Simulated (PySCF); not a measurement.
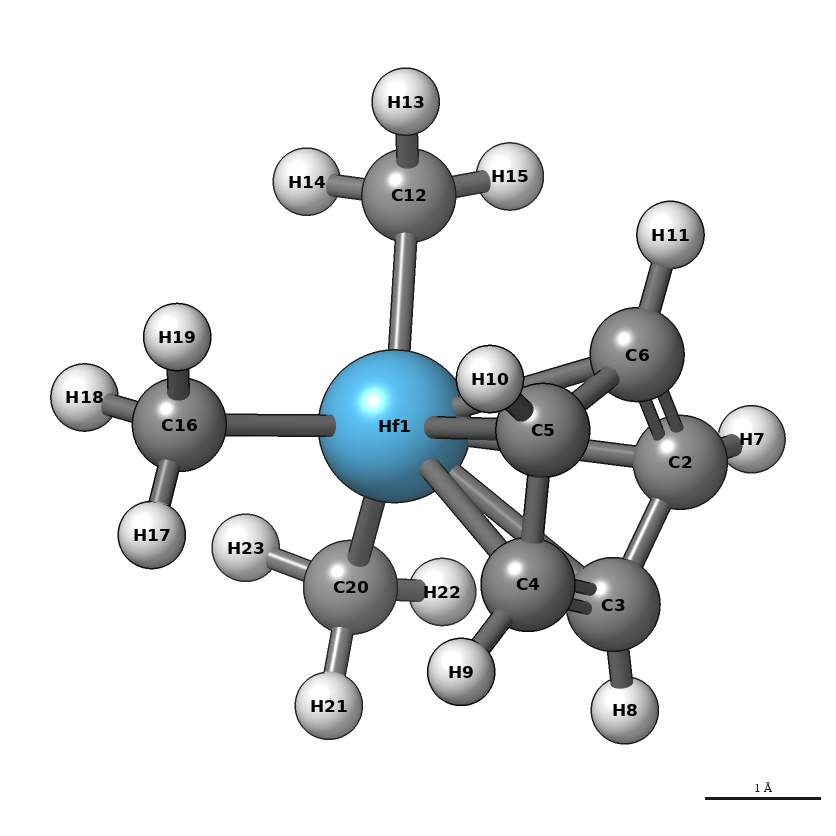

The species is neutral and a spin singlet. The computed structure is the end point of a PBE0-D3(BJ)/def2-SVP optimisation. No frequency run is at hand to confirm it as a minimum.

Give these bond angles: Hf1–C2–C3, Hf1–C4–H9, Hf1–C12–H13, Hf1–C16–H18, C2–Hf1–C4, C3–Hf1–C4, C3–Hf1–C20, C3–C4–C5, C4–C3–H8, C5–C6–H11, C6–Hf1–C16, C12–Hf1–C16.

```
      angle  degrees
  Hf1–C2–C3     73.9
  Hf1–C4–H9    117.6
Hf1–C12–H13    113.3
Hf1–C16–H18    107.6
  C2–Hf1–C4     53.7
  C3–Hf1–C4     32.4
 C3–Hf1–C20     85.0
   C3–C4–C5    108.1
   C4–C3–H8    126.2
  C5–C6–H11    126.2
 C6–Hf1–C16    116.6
C12–Hf1–C16    105.2
```

The PBE0-D3(BJ)/def2-SVP geometry optimisation behind this (23 atoms in its input) took 6.7 min of wall time on one thread of Arm Neoverse V1, with a peak memory of 1.1 GiB. The host was shared, so the time is rough.
